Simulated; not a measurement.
## Electronic structure of CH₅ClGeOSi (SMILES ClC1O[SiH]1[GeH3]) in real space

Input file:

```
crystal:
  periodic: [false, false, false]
  atoms:
    - { symbol: Cl, position_ang: [-1.2403, -2.9826, -0.9208] }
    - { symbol: C, position_ang: [-0.8733, -1.5478, 0.0886] }
    - { symbol: O, position_ang: [-1.6943, -0.4633, -0.2029] }
    - { symbol: Si, position_ang: [0.035, -0.1685, -0.8248] }
    - { symbol: Ge, position_ang: [0.9876, 1.4056, 0.4892] }
    - { symbol: H, position_ang: [-0.6712, -1.6471, 1.1732] }
    - { symbol: H, position_ang: [-0.142, 0.0186, -2.2688] }
    - { symbol: H, position_ang: [1.2363, 0.8497, 1.9218] }
    - { symbol: H, position_ang: [0.0875, 2.6874, 0.6327] }
    - { symbol: H, position_ang: [2.3579, 1.7966, -0.0853] }
basis:
  gaussian: { orbitals: def2-SVP }
hamiltonian:
  xc: lda
relax:
  f_tol: 0.015
  max_steps: 40
output:
  orbitals: {}
```

Launched as:

```sh
dft run input.yaml --threads 2 --pin off --max-ram 3072MiB --backend cpu --events-out ev --progress --plain --runs-dir out
```

The fields are those of the run's last geometry, not of the input's.

These are results of an electronic-structure code, RKS LDA/def2-SVP, not measurements.

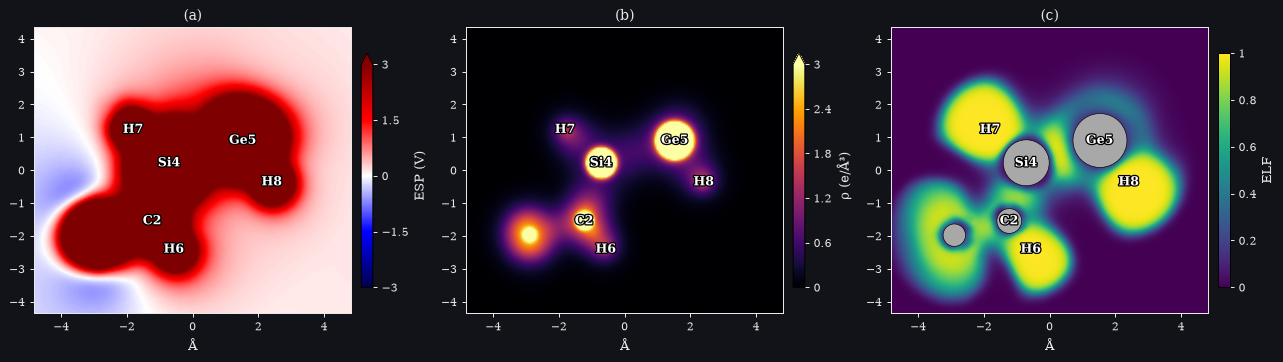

Figure 1. (a) electrostatic potential; (b) electron density; (c) ELF on the plane of atoms Si4, Ge5 and H8. Grey discs cover the atomic cores in the ELF map.

What do the fields say about this system?

Answer.
- The plane passes through C, Si, Ge and H nuclei.
- C–Si (1.84 Å): the density is about 0.86 e/Å³ at the midpoint; the ELF peaks at about 0.80 between the atoms: localised, covalent bonding.
- Si–Ge (2.34 Å): the density is about 0.62 e/Å³ at the midpoint; the ELF peaks at about 0.95 between the atoms (a covalent bond).
- C–H (1.11 Å): ρ is about 2 e/Å³ halfway; the ELF climbs to about 1 towards the hydrogen, as it does in any bond to H (a covalent bond by its length).
- Si–H (1.50 Å): ρ at the midpoint is about 0.75 e/Å³; the ELF climbs to about 1 towards the hydrogen.
- The ELF also peaks beside Cl1, away from the bonds: lone-pair regions.
- In this plane, outside the dense part of the molecule, the potential is most negative (−0.6 V) near Cl1, which lies off the plane.

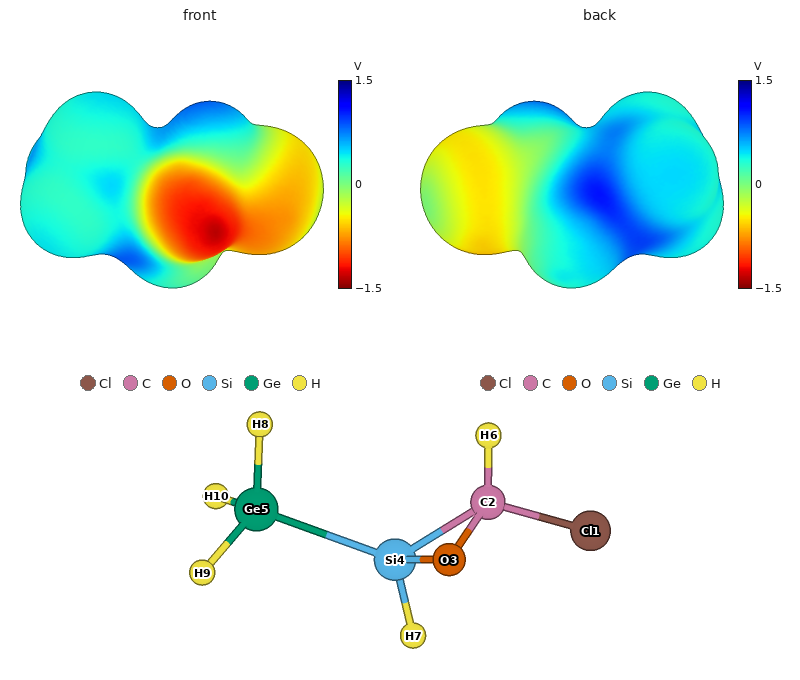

Figure 2. The molecular electrostatic potential painted on the density surface at 0.001 e/bohr³, seen from the front and from behind; red is negative and blue positive. The bare structure is drawn below in the same view.

Describe the electrostatic potential map.

Answer. The most negative region (about −1.3 V) lies over O3, the most positive (about +1.0 V) over Si4. O3 is a likely acceptor of a hydrogen bond.

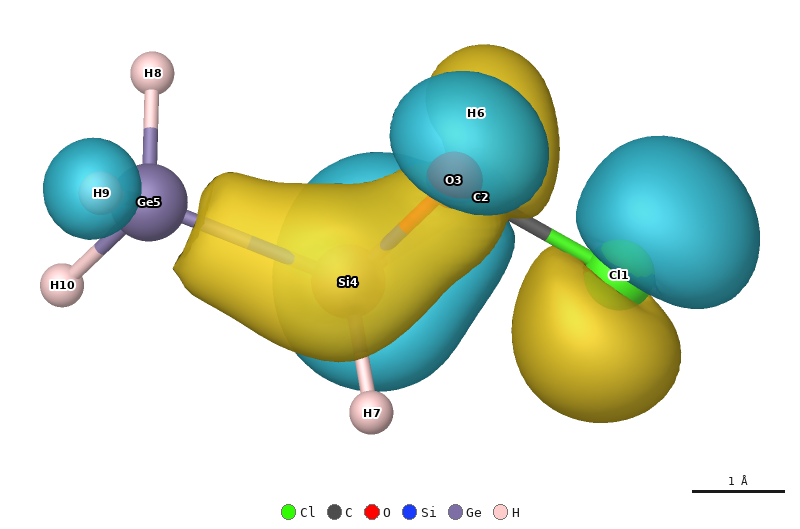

Figure 3. The HOMO at ±0.08 Å⁻³ᐟ² (yellow and cyan are the two phases), seen at a tilt.

Describe this orbital and give its energy.

Answer. Its weight (Hirshfeld) is mainly on Cl1 (about 35 %), Si4 (about 20 %), C2 (about 20 %) and O3 (about 15 %). Its energy is −5.99 eV.

The LDA/def2-SVP relaxation behind this (10 atoms in its input) took 14 s of wall time on 2 threads of Intel Xeon 6975P-C (Granite Rapids), with a peak memory of 0.19 GiB. The host was shared with other jobs. The program was a development build.
